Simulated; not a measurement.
# Ionisation energy of BN (0001), 2 units

A slab of BN (0001), 2 units between vacuum on both sides (PBEsol, 18 × 18 k-points in the plane). The curve is the electrostatic potential energy of an electron, averaged over planes parallel to the surface; zero is the valence edge.

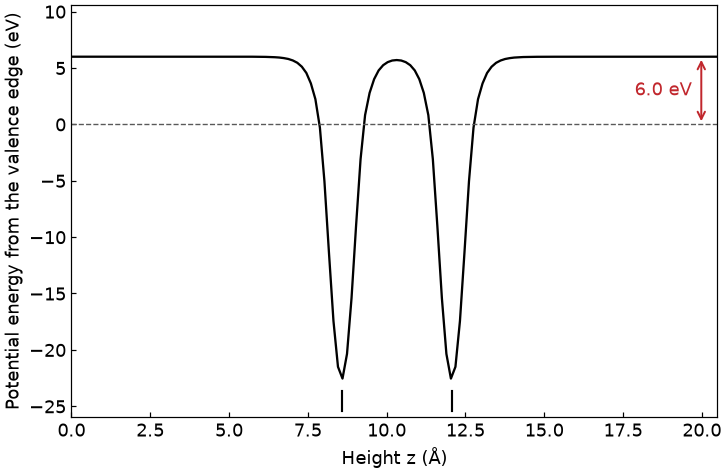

Away from the slab the potential is flat, and its height above the valence edge is the ionisation energy: 6.0 eV on both faces. The ticks at the foot mark the two atomic layers, 3.5 Å from the first to the last. Near the atoms the curve depends on how their cores are smoothed; only its flat parts count here. PBEsol puts the valence edge too high as a rule, so measured ionisation energies tend to be larger.

Values given without a source come from calculations.

Measured cost: 2.5 s on 4 threads of Arm Neoverse V1, shared host (SCF and DOS, PBEsol, BN, 4 atoms, k-mesh 18×18×1, cutoff 420 eV).
